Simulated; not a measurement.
# Distances in amorphous Ga₃Ge₃Te₃₄

Amorphous Ga₃Ge₃Te₃₄ at 5.55 g/cm³. 120 atoms were held at 1400 K for 1.5 ps with the machine-learned potential MACE-MP-0b2 and cooled to 300 K within 9.9 ps, which gives the atoms little time to settle. After that the atoms were relaxed with PBE in the fixed cell. The density is an input, not a result. g(r) compares the number of pairs at each distance with that of a uniform spread of atoms; distances are smeared by 0.05 Å.

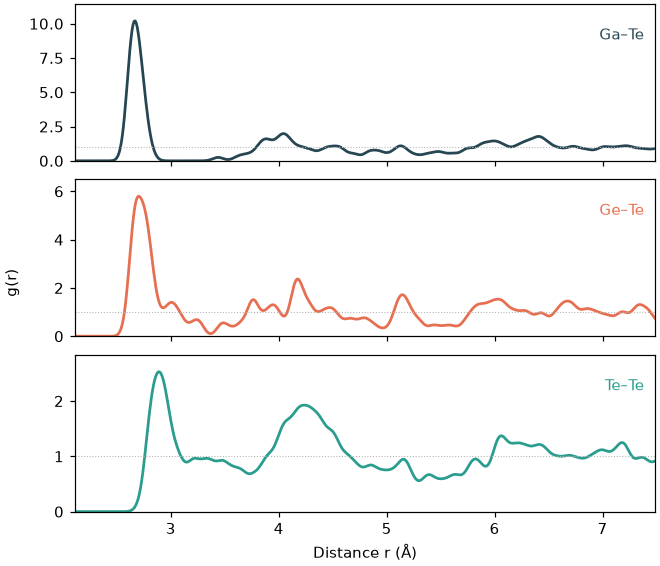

The Ga–Te bonds average 2.68 Å, with a spread of 0.05 Å, and no Ga–Te pair lies between 2.82 and 3.43 Å, so neighbours can be counted without a choice of cutoff: 3.89 for each Ga atom on average. The Ge–Te bonds average 2.83 Å, with a spread of 0.18 Å. Any cutoff between 3.27 and 3.47 Å counts the same neighbours: 4.00 for each Ge atom on average.

Unless a measurement is named, the values are calculated.

The run (relaxation of atoms, PBE, Ga3Ge3Te34, 120 atoms, k-mesh 1×1×1, cutoff 420 eV) took 28 min on 8 threads of Arm Neoverse V1, shared host.
